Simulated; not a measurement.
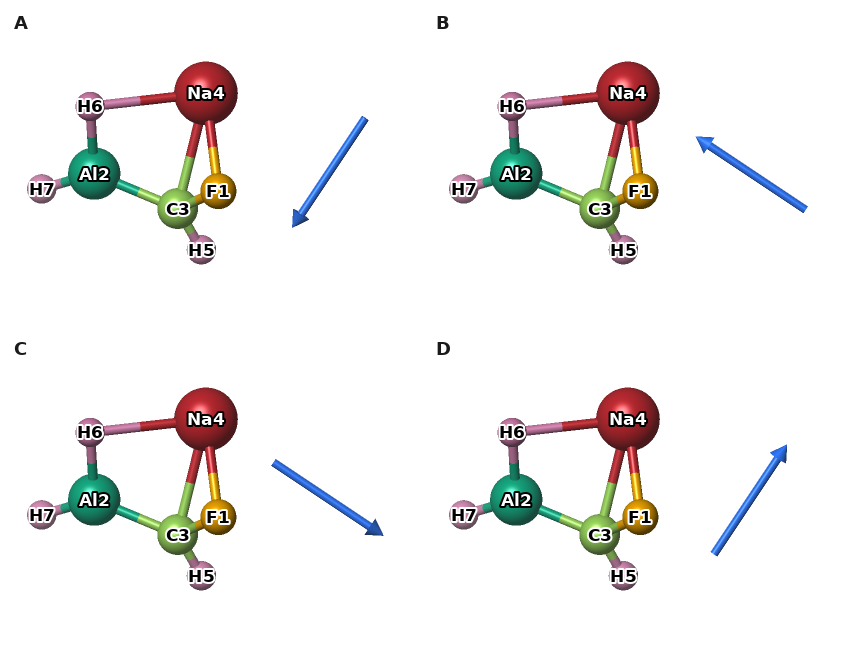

The same molecule four times, each with an arrow. The geometry was computed by an optimisation with PBE0-D4/def2-TZVP. No frequency run is at hand to confirm it as a minimum. Level of theory: RKS PBE0-D4/def2-TZVP.

> Which arrow points along the dipole moment, from the negative to the positive end?

D. The dipole moment is 6.14 D; it points from the side of H7 to the side of Na4 (the outermost atoms at the two ends).

The PBE0-D4/def2-TZVP run behind this (7 atoms in its input) needed 26 s of wall time on 2 threads of Arm Neoverse V1. The host was shared with other jobs. The program was a development build.
